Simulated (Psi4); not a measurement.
**C2F3 (trifluorovinyl radical) at UHF/STO-3G**

What is the vertical electron affinity of C2F3 (trifluorovinyl radical) at UHF/STO-3G? 

The calculation is run with Psi4 1.11.

### Step 1. Starting point

C2F3 has 5 atoms, charge 0, and is taken as a doublet. SMILES: `F[C]=C(F)F`. Geometry: relaxed at PBE0-D4/def2-TZVP.

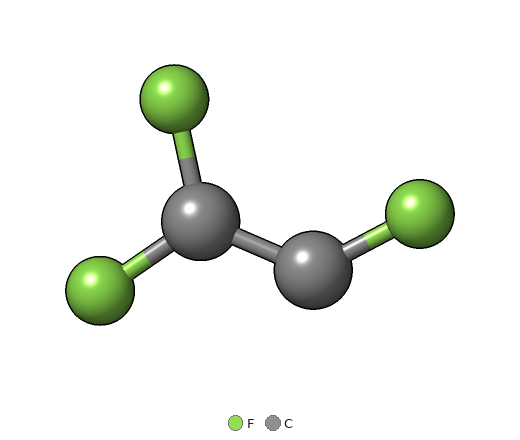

The structure, seen from a chosen angle (fluorine green, carbon grey).

### Step 2. Energy and gradient at UHF/STO-3G

Contents of c2f3.json:

```json
{
 "schema_name": "qcschema_input",
 "schema_version": 1,
 "molecule": {
  "schema_name": "qcschema_molecule",
  "schema_version": 2,
  "symbols": ["F", "C", "C", "F", "F"],
  "geometry": [1.09173258, -1.95297526, 2.85552735, 0.95797776, 0.07339696, 1.48479561, -0.23905035, 0.46838752, -0.64855401, -1.60365938, -1.22921015, -1.85319772, -0.2070006, 2.64040093, -1.83855234],
  "molecular_charge": 0,
  "molecular_multiplicity": 2,
  "fix_symmetry": "c1"
 },
 "driver": "gradient",
 "model": {
  "method": "scf",
  "basis": "STO-3G"
 },
 "keywords": {
  "reference": "uhf",
  "puream": true,
  "e_convergence": 1e-09,
  "d_convergence": 1e-08,
  "scf_type": "pk",
  "maxiter": 100
 }
}
```

Run with:

```bash
psi4 --qcschema c2f3.json -n 1 --memory 2200MB
```

stdout:

```text
Psi4 1.11 release

gradient() will perform analytic gradient computation.

   => Loading Basis Set <=

    Name: STO-3G
    Role: ORBITAL
    Keyword: BASIS

         ---------------------------------------------------------
                                   SCF
                              UHF Reference
                        1 Threads,   2098 MiB Core
         ---------------------------------------------------------

  ==> Geometry <==

    Molecular point group: c1
    Full point group: C1

    Geometry (in Bohr), charge = 0, multiplicity = 2:

       Center              X                  Y                   Z               Mass
    ------------   -----------------  -----------------  -----------------  -----------------
         F            1.153851607801    -1.906162291155     2.927778499363    18.998403162730
         C            1.020096787801     0.120209928845     1.557046759363    12.000000000000
         C           -0.176931322199     0.515200488845    -0.576302860637    12.000000000000
         F           -1.541540352199    -1.182397181155    -1.780946570637    18.998403162730
         F           -0.144881572199     2.687213898845    -1.766301190637    18.998403162730

  Running in c1 symmetry.

  Rotational constants: A =      0.37935  B =      0.12631  C =      0.09476 [cm^-1]
  Rotational constants: A =  11372.63225  B =   3786.61686  C =   2840.76083 [MHz]
  Nuclear repulsion =  163.403943947903571

  Charge       = 0
  Multiplicity = 2
  Electrons    = 39
  Nalpha       = 20
  Nbeta        = 19

  ==> Algorithm <==

  SCF Algorithm Type is PK.
  DIIS enabled.
  MOM disabled.
  Fractional occupation disabled.
  Guess Type is SAD.
  Energy threshold   = 1.00e-09
  Density threshold  = 1.00e-08
  Integral threshold = 1.00e-12

  ==> Primary Basis <==

  Basis Set: STO-3G
    Blend: STO-3G
    Number of shells: 15
    Number of basis functions: 25
    Number of Cartesian functions: 25
    Spherical Harmonics?: true
    Max angular momentum: 1

  ==> Integral Setup <==

  Using in-core PK algorithm.
   Calculation information:
      Number of atoms:                   5
      Number of AO shells:              15
      Number of primitives:             45
      Number of atomic orbitals:        25
      Number of basis functions:        25

      Integral cutoff                 1.00e-12
      Number of threads:                 1

  Performing in-core PK
  Using 105950 doubles for integral storage.
  We computed 6354 shell quartets total.
  Whereas there are 7260 unique shell quartets.

  ==> DiskJK: Disk-Based J/K Matrices <==

    J tasked:                  Yes
    K tasked:                  Yes
    wK tasked:                  No
    Memory [MiB]:             1573
    Schwarz Cutoff:          1E-12

  Minimum eigenvalue in the overlap matrix is 1.9140514393E-01.
  Reciprocal condition number of the overlap matrix is 9.7228783416E-02.
    Using symmetric orthogonalization.

  ==> Pre-Iterations <==

  SCF Guess: Superposition of Atomic Densities via on-the-fly atomic UHF (no occupation information).

   -------------------------
    Irrep   Nso     Nmo
   -------------------------
     A         25      25
   -------------------------
    Total      25      25
   -------------------------

  ==> Iterations <==

                        Total Energy        Delta E     RMS |[F,P]|

   @UHF iter SAD:  -366.84403652330093   -3.66844e+02   0.00000e+00
   @UHF iter   1:  -368.67039658531394   -1.82636e+00   1.57181e-02 ADIIS/DIIS
   @UHF iter   2:  -368.77888688840358   -1.08490e-01   4.70819e-03 ADIIS/DIIS
   @UHF iter   3:  -368.78977152704016   -1.08846e-02   1.54453e-03 ADIIS/DIIS
   @UHF iter   4:  -368.79283679845776   -3.06527e-03   8.48861e-04 ADIIS/DIIS
   @UHF iter   5:  -368.79420472131920   -1.36792e-03   7.63263e-04 ADIIS/DIIS
   @UHF iter   6:  -368.79555623332800   -1.35151e-03   7.41561e-04 ADIIS/DIIS
   @UHF iter   7:  -368.79790480617737   -2.34857e-03   6.80505e-04 ADIIS/DIIS
   @UHF iter   8:  -368.79808539517774   -1.80589e-04   1.15807e-03 ADIIS/DIIS
   @UHF iter   9:  -368.80081921216572   -2.73382e-03   4.28510e-04 ADIIS/DIIS
   @UHF iter  10:  -368.80172131954868   -9.02107e-04   1.92244e-04 ADIIS/DIIS
   @UHF iter  11:  -368.80190185117772   -1.80532e-04   6.49812e-06 DIIS
   @UHF iter  12:  -368.80190194901797   -9.78403e-08   1.97923e-06 DIIS
   @UHF iter  13:  -368.80190187242027    7.65977e-08   4.37912e-06 DIIS
   @UHF iter  14:  -368.80190195130155   -7.88813e-08   8.96065e-07 DIIS
   @UHF iter  15:  -368.80190195457101   -3.26946e-09   1.26871e-07 DIIS
   @UHF iter  16:  -368.80190195462592   -5.49107e-11   4.57143e-08 DIIS
   @UHF iter  17:  -368.80190195462637   -4.54747e-13   3.83467e-08 DIIS
   @UHF iter  18:  -368.80190195463166   -5.28644e-12   1.40846e-08 DIIS
   @UHF iter  19:  -368.80190195463257   -9.09495e-13   2.71927e-09 DIIS
  Energy and wave function converged.

  ==> Post-Iterations <==

   @Spin Contamination Metric:   3.085160735E-01
   @S^2 Expected:                7.500000000E-01
   @S^2 Observed:                1.058516073E+00
   @S   Expected:                5.000000000E-01
   @S   Observed:                5.000000000E-01

    Orbital Energies [Eh]
    ---------------------

    Alpha Occupied:

       1A    -26.030428     2A    -25.997745     3A    -25.996060
       4A    -11.176550     5A    -11.109228     6A     -1.591697
       7A     -1.579175     8A     -1.522845     9A     -1.005026
      10A     -0.744415    11A     -0.684336    12A     -0.665945
      13A     -0.643336    14A     -0.586274    15A     -0.580980
      16A     -0.510423    17A     -0.498893    18A     -0.492132
      19A     -0.383070    20A     -0.319908

    Alpha Virtual:

      21A      0.338704    22A      0.513988    23A      0.632564
      24A      0.828184    25A      0.997070

    Beta Occupied:

       1A    -26.025935     2A    -25.997473     3A    -25.997162
       4A    -11.191754     5A    -11.066440     6A     -1.593971
       7A     -1.557688     8A     -1.522862     9A     -0.960962
      10A     -0.726549    11A     -0.661601    12A     -0.658481
      13A     -0.624476    14A     -0.556947    15A     -0.534087
      16A     -0.532011    17A     -0.490490    18A     -0.481294
      19A     -0.286626

    Beta Virtual:

      20A      0.234444    21A      0.375047    22A      0.546154
      23A      0.621136    24A      0.859588    25A      1.043237

    Final Occupation by Irrep:
              A
    DOCC [    19 ]
    SOCC [     1 ]
    NA   [    20 ]
    NB   [    19 ]

  @UHF Final Energy:  -368.80190195463257

   => Energetics <=

    Nuclear Repulsion Energy =            163.4039439479035707
    One-Electron Energy =                -840.8264125196428722
    Two-Electron Energy =                 308.6205666171067037
    Total Energy =                       -368.8019019546325694

  UHF NO Occupations:
  HONO-2 :   18  A 1.9974332
  HONO-1 :   19  A 1.8386374
  HONO-0 :   20  A 1.0000000
  LUNO+0 :   21  A 0.1613626
  LUNO+1 :   22  A 0.0025668
  LUNO+2 :   23  A 0.0017686
  LUNO+3 :   24  A 0.0012774

Computation Completed

Properties will be evaluated at   0.000000,   0.000000,   0.000000 [a0]

Properties computed using the SCF density matrix

 Multipole Moments:

 ------------------------------------------------------------------------------------
     Multipole            Electronic (a.u.)      Nuclear  (a.u.)        Total (a.u.)
 ------------------------------------------------------------------------------------

 L = 1.  Multiply by 2.5417464519 to convert [e a0] to [Debye]
 Dipole X            :         -0.1542873            0.2658599            0.1115726
 Dipole Y            :         -0.1421691            0.2003523            0.0581832
 Dipole Z            :         -0.1646628            0.3092400            0.1445772
 Magnitude           :                                                    0.1916671

 ------------------------------------------------------------------------------------

	total time  =          1 seconds =       0.02 minutes

         ------------------------------------------------------------
                                   SCF GRAD
         ------------------------------------------------------------

  ==> Geometry <==

    Molecular point group: c1
    Full point group: C1

    Geometry (in Bohr), charge = 0, multiplicity = 2:

       Center              X                  Y                   Z               Mass
    ------------   -----------------  -----------------  -----------------  -----------------
         F            1.153851607801    -1.906162291155     2.927778499363    18.998403162730
         C            1.020096787801     0.120209928845     1.557046759363    12.000000000000
         C           -0.176931322199     0.515200488845    -0.576302860637    12.000000000000
         F           -1.541540352199    -1.182397181155    -1.780946570637    18.998403162730
         F           -0.144881572199     2.687213898845    -1.766301190637    18.998403162730

  Nuclear repulsion =  163.403943947903571

  ==> Basis Set <==

  Basis Set: STO-3G
    Blend: STO-3G
    Number of shells: 15
    Number of basis functions: 25
    Number of Cartesian functions: 25
    Spherical Harmonics?: true
    Max angular momentum: 1

  ==> DirectJKGrad: Integral-Direct SCF Gradients <==

    Gradient:                    1
    J tasked:                  Yes
    K tasked:                  Yes
    wK tasked:                  No
    Integrals threads:           1
    Schwarz Cutoff:          1E-12

  -Total Gradient:
     Atom            X                  Y                   Z
    ------   -----------------  -----------------  -----------------
       1       -0.003899245700     0.044097688259    -0.031409657921
       2       -0.029820411765    -0.031149306135    -0.029724194515
       3        0.005237146303    -0.000107861001     0.008408603837
       4        0.030600752161     0.040320988964     0.025727570563
       5       -0.002118240999    -0.053161510087     0.026997678037

	total time  =          0 seconds =       0.00 minutes

    Psi4 run time: 0:00:00.83
```

The result, in JSON:

```text
{
 "driver": "gradient",
 "model": {
  "method": "scf",
  "basis": "STO-3G"
 },
 "success": true,
 "return_result": [-0.0038992457000833897, 0.044097688259238654, -0.0314096579213049, -0.0298204117651501, -0.031149306135458854, -0.02972419451487926, 0.005237146303451594, -0.00010786100111681574, 0.008408603837181991, 0.030600752160765854, 0.040320988963513216, 0.025727570563027435, -0.0021182409986785717, -0.053161510086550734, 0.02699767803692707],
 "properties": {
  "calcinfo_nbasis": 25,
  "calcinfo_nmo": 25,
  "calcinfo_nalpha": 20,
  "calcinfo_nbeta": 19,
  "calcinfo_natom": 5,
  "nuclear_repulsion_energy": 163.40394394790357,
  "return_energy": -368.80190195463257,
  "return_gradient": [-0.0038992457000833897, 0.044097688259238654, -0.0314096579213049, -0.0298204117651501, -0.031149306135458854, -0.02972419451487926, 0.005237146303451594, -0.00010786100111681574, 0.008408603837181991, 0.030600752160765854, 0.040320988963513216, 0.025727570563027435, -0.0021182409986785717, -0.053161510086550734, 0.02699767803692707],
  "scf_one_electron_energy": -840.8264125196429,
  "scf_two_electron_energy": 308.6205666171067,
  "scf_dipole_moment": [0.11157260386654055, 0.05818320392838727, 0.14457719269898028],
  "scf_total_energy": -368.80190195463257,
  "scf_total_gradient": [-0.0038992457000833897, 0.044097688259238654, -0.0314096579213049, -0.0298204117651501, -0.031149306135458854, -0.02972419451487926, 0.005237146303451594, -0.00010786100111681574, 0.008408603837181991, 0.030600752160765854, 0.040320988963513216, 0.025727570563027435, -0.0021182409986785717, -0.053161510086550734, 0.02699767803692707],
  "scf_iterations": 19
 }
}
```

Wall time 1.7 s (1 thread of Intel Xeon 6975P-C (Granite Rapids), shared host); peak memory 0.18 GiB.

(Continued in part 2 of 2.)
